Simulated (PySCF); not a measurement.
# C6H9LaO6 (La(MeCOO)3): the cost of one run

Method: B3LYP, La lcecp-1-SVP with ECP46, O def2-SVP, C def2-SVP, H def2-SVP; scalar-relativistic core potentials, no spin–orbit coupling; program: PySCF 2.14.0.

2 further runs of the same task are left out: 1 for a known fault of the program, 1 set aside as unsound or not needed.

**1. Where the work starts**

22 atoms, charge 0, spin multiplicity 1.

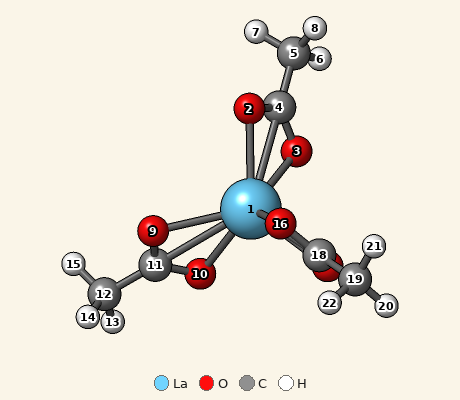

The structure; lanthanum blue, oxygen red, carbon grey, hydrogen white; atoms are numbered from 1 in the order of the file.

As a file:

```xyz
22
charge 0, multiplicity 1
La    0.0000    0.0000   -0.0005
O     2.2176    0.0000    1.0861
O     2.2157    0.0000   -1.1186
C     2.8539    0.0000   -0.0186
C     4.3603    0.0000   -0.0072
H     4.7628    0.0000   -1.0273
H     4.7169    0.8845    0.5429
H     4.7169   -0.8845    0.5429
O    -1.1088    1.9205    1.0861
O    -1.1079    1.9189   -1.1186
C    -1.4270    2.4716   -0.0187
C    -2.1801    3.7761   -0.0072
H    -2.3814    4.1247   -1.0273
H    -3.1244    3.6427    0.5429
H    -1.5925    4.5272    0.5429
O    -1.1088   -1.9205    1.0861
O    -1.1079   -1.9189   -1.1186
C    -1.4270   -2.4716   -0.0187
C    -2.1801   -3.7761   -0.0072
H    -2.3814   -4.1247   -1.0273
H    -1.5925   -4.5272    0.5429
H    -3.1244   -3.6427    0.5429
```

Formal oxidation states: La +3. Ligands: MeCOO is acetate. The 4f shell is empty and lies in the core potential. An earlier session relaxed this geometry at B3LYP, La lcecp-1-SVP with ECP46, O def2-SVP, C def2-SVP, H def2-SVP (singlet, point group C3v).

Its energy there is -716.826538 Eh.

**2. Multiplicity 3 at the relaxed geometry**

Contents of run.py (the lines that set the calculation):

```python
mol = gto.M(atom='''
La     0.00000     0.00000    -0.00046
O      2.21761     0.00000     1.08606
O      2.21575     0.00000    -1.11865
C      2.85393     0.00000    -0.01865
C      4.36028     0.00000    -0.00721
H      4.76282     0.00000    -1.02727
H      4.71692     0.88449     0.54290
H      4.71692    -0.88449     0.54290
O     -1.10881     1.92051     1.08606
O     -1.10788     1.91890    -1.11865
C     -1.42697     2.47158    -0.01866
C     -2.18014     3.77611    -0.00721
H     -2.38141     4.12472    -1.02728
H     -3.12445     3.64272     0.54290
H     -1.59247     4.52722     0.54290
O     -1.10880    -1.92051     1.08606
O     -1.10787    -1.91890    -1.11865
C     -1.42696    -2.47158    -0.01866
C     -2.18014    -3.77611    -0.00721
H     -2.38141    -4.12473    -1.02728
H     -1.59246    -4.52722     0.54290
H     -3.12445    -3.64273     0.54290''',
    basis={'La': 'lcecp-1-SVP', 'O': 'def2-SVP', 'C': 'def2-SVP', 'H': 'def2-SVP'},
    ecp={'La': 'lcecp-1-SVP'},
    charge=0, spin=2)
mf = dft.UKS(mol, xc='B3LYP')
mf.grids.atom_grid = (50, 194)  # f atoms: unpruned, at least (60, 302)
mf = mf.density_fit()  # fitting sets: La AutoAux, O def2-universal-JKFIT, C def2-universal-JKFIT, H def2-universal-JKFIT
mf.conv_tol = 1e-08; mf.max_cycle = 55
mf.kernel(dm0)  # dm0: free metal ions and neutral atoms
```

Command:

```bash
> OMP_NUM_THREADS=4 python run.py
```

**Question.** How long does this run take on 4 threads of Arm Neoverse V1, shared host?

About 66 s.
